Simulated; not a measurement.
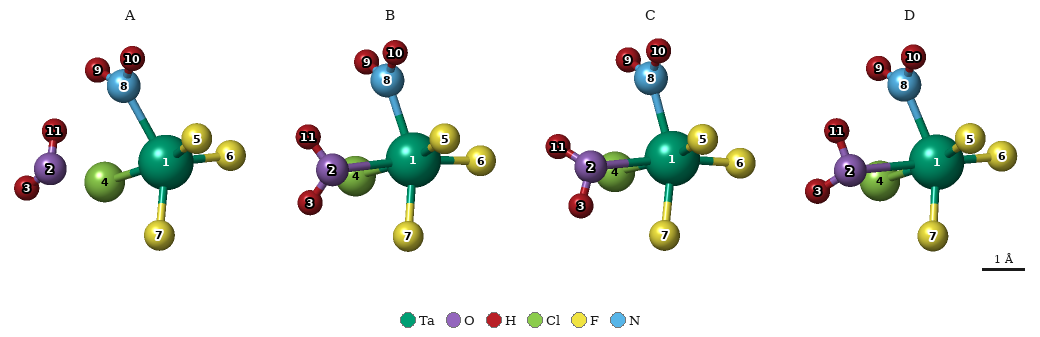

4 geometries from one relaxation of TaNH4OClF3, in shuffled order. Style: ball-and-stick. Shown at a tilt.

The run was meant to prepare an end point of a later path (reaction) calculation, from a guessed geometry; whether the relaxed structure still is that end point isn't judged here.

These are results of RKS PBE0-D4/def2-SVP, not measurements. (no spin polarisation; force threshold 0.03 eV/Å; at most 50 steps)

Q: Put them in the order of the run, from the start to the converged end.

A: A, D, B, C. They are steps 0, 3, 6, 11, at +0.749 eV, +0.241 eV, +0.052 eV relative to the last. The atom that moves furthest after the best rigid fit is H3 (1.02 Å). Largest moves by element: H 1.02 Å, O 0.58 Å, F 0.38 Å, Ta 0.36 Å, Cl 0.34 Å, N 0.28 Å. Some distances before and after: Ta1–O2 3.207 → 2.285 Å, Ta1–H3 3.522 → 2.776 Å, Ta1–H11 3.031 → 2.880 Å, Ta1–N8 2.092 → 1.985 Å. New bonds form, among them: Ta1–O2 (3.21 → 2.28 Å). Among the angles between lasting bonds that change: F7–Ta1–N8 138.3° → 155.9°, F6–Ta1–F7 110.5° → 99.2°, F6–Ta1–N8 111.1° → 104.8°. After 11 geometry steps the energy has fallen by 0.749 eV. Largest force component: 1.6 eV/Å at the start, 0.026 eV/Å at the end. The run took 37 s on 4 threads of Arm Neoverse V2 (shared host), peak memory 0.43 GiB.

Limits of the set-up: the start holds two separate molecules, 2.3 Å apart at their closest, whose relative position is a soft coordinate.
